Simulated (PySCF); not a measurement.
## Electronic structure of C₄H₁₁AlN₂ in real space

Input

```
{"job": {"kind": "nmr", "xc": "PBE0", "basis": "pcSseg-1", "solvent": "tetrahydrofuran", "every": 1, "pop": false}, "charge": 0, "multiplicity": 1}
C      2.548281    -0.319819     0.194489
C      1.480098     0.144603    -0.781436
N      0.176426    -0.130273    -0.224371
C     -0.939494     0.362097    -1.022382
C     -2.219068     0.511091    -0.167436
N     -2.166080    -0.365946     1.008866
Al    -0.459144    -0.744219     1.333304
H      2.401984    -1.378376     0.408907
H      2.451415     0.233540     1.128790
H      3.544585    -0.168939    -0.213577
H      1.604232    -0.377795    -1.744302
H      1.594389     1.222458    -0.978143
H     -1.138547    -0.329239    -1.854466
H     -0.692120     1.337531    -1.463238
H     -2.316580     1.560652     0.142290
H     -3.089020     0.270446    -0.789793
H     -3.076543    -0.454577     1.438032
H      0.261754    -1.361868     2.510088
```

Run with:

```sh
OMP_NUM_THREADS=1 python ens_run.py task.json out
```

Geometry: GFN2-xTB, coordinate held.

Level of theory: PBE0/pcSseg-1, SCF density, in a tetrahydrofuran solvent model, non-relativistic (PySCF 2.14.0).

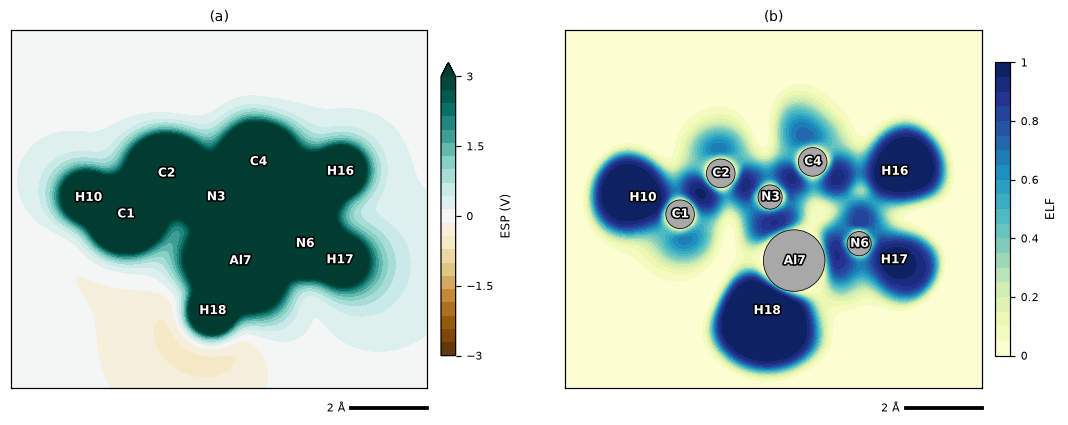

Figure 1. (a) molecular electrostatic potential; (b) electron localisation function on the plane of atoms C2, C1 and H10. Grey discs cover the atomic cores in the ELF map.

Read the bonding off the picture.

- The section cuts through C, N, Al and H sites.
- C–N (1.44 Å): the ELF peaks at about 0.95 between the atoms; a shared electron pair.
- C–C (1.52 Å): the ELF peaks at about 0.95 between the atoms, as expected for a covalent bond.
- Al–N (1.78 Å): the ELF peaks at about 0.90 in the valence shell of N, 0.6 Å from its nucleus, and is about 0.65 at the midpoint.
- N–H (1.01 Å): the ELF climbs to about 1 towards the hydrogen, as it does in any bond to H: an ordinary covalent bond to hydrogen.
- C–H (1.09 Å): the ELF climbs to about 1 towards the hydrogen; an ordinary covalent bond to hydrogen.
- In this plane, outside the dense part of the molecule, the potential is most negative (−0.5 V) near H18.

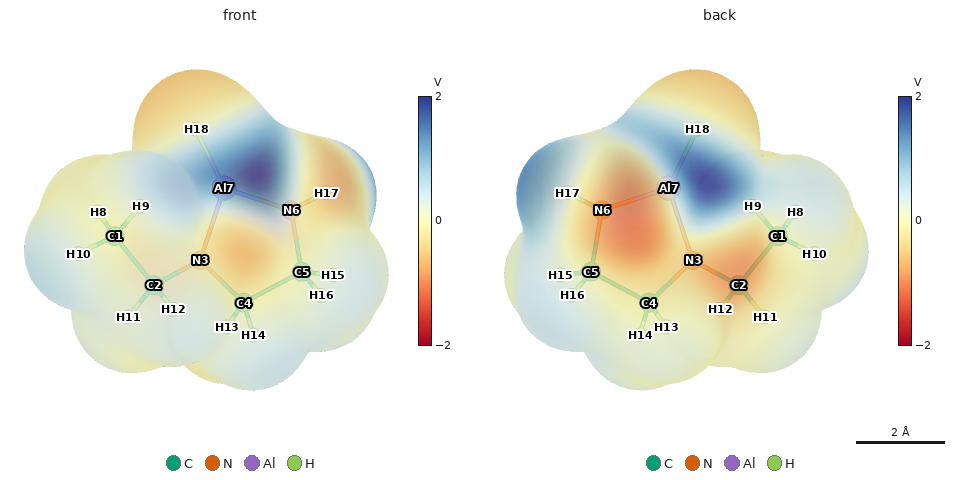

Figure 2. The molecular electrostatic potential painted on the density surface at 0.002 e/bohr³, seen from the front and from behind; red is negative and blue positive.

Describe the electrostatic potential map.

The most negative region (about −1.1 V) lies over N6, the most positive (about +1.9 V) over Al7. N6 is a likely acceptor of a hydrogen bond.

What dipole moment does the calculation give?

Its dipole moment is 0.71 D.

The PBE0/pcSseg-1 NMR shielding run behind this (18 atoms in its input) took 38 s on one thread of Arm Neoverse V1, with a peak memory of 0.92 GiB. The host was shared, so the time is rough.
